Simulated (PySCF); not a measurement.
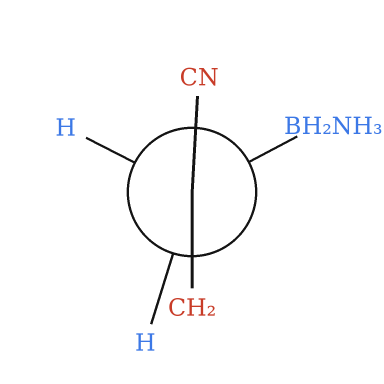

A Newman projection along the C–C bond, carbon in front; angles are drawn as computed, but eclipsed bonds slightly apart. The computed structure is the end point of a PBE0-D3(BJ)/def2-SVP optimisation. No frequency run is at hand to confirm it as a minimum.

Which molecule is it?

Answer. C4H9BN2, C=C(C#N)C[BH2-][NH3+]

What is the torsion angle from the front CH2 to the back BH2NH3? The sign is positive where the front bond must turn clockwise to cover the back bond.

Answer. −118°, anticlinal.

Cost: the PBE0-D3(BJ)/def2-SVP geometry optimisation behind this (16 atoms in its input) took 38 s on one thread of AMD EPYC 9R45, with a peak memory of 0.68 GiB. The host was shared, so the time is rough.
